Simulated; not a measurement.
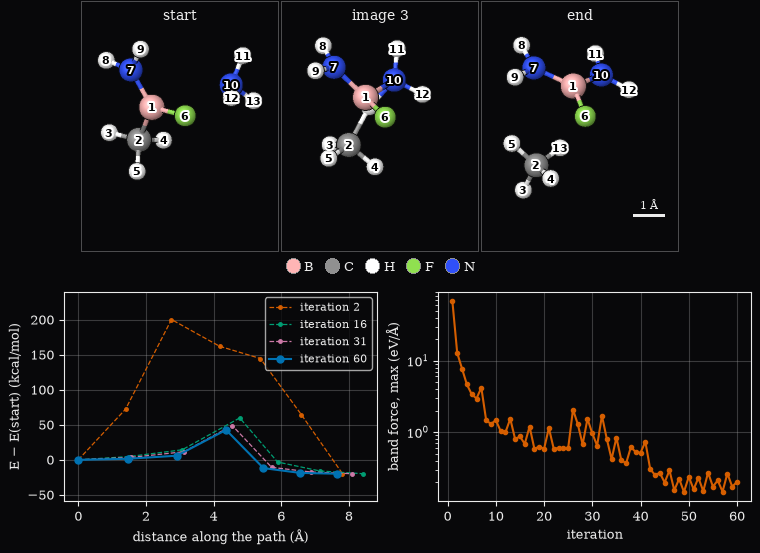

A search for the minimum-energy path of CH8BFN2 by the nudged elastic band. Images are numbered from 0 (start) to 6 (end). The plot follows the band through its iterations. The picture is a ball-and-stick view, seen at a tilt.

Theory: RKS BLYP-D4/def2-SVP. Set-up: 5 movable images; climbing image from the first iteration; force threshold 0.05 eV/Å; iteration limit 60; optimiser L-BFGS; starting path through a guess of the saddle point.

Judge this run.

Answer. The result isn't final. The band hadn't converged when the run stopped after 60 iterations. The largest component of the band force went from 68 to 0.2 eV/Å. The barrier read from it is provisional, though the highest image hardly moved in the last two iterations. The first iteration put the highest image at 465.8 kcal/mol. Forward barrier 42.7 kcal/mol, backward barrier 62.5 kcal/mol, with image 3 at the top; the reaction energy is −19.8 kcal/mol.

The BLYP-D4/def2-SVP path search behind this (13 atoms in its input) lasted 5.3 min of wall time on 4 threads of Arm Neoverse V1, with a peak memory of 0.15 GiB. The host was shared, so the time is rough. The program was a development build.
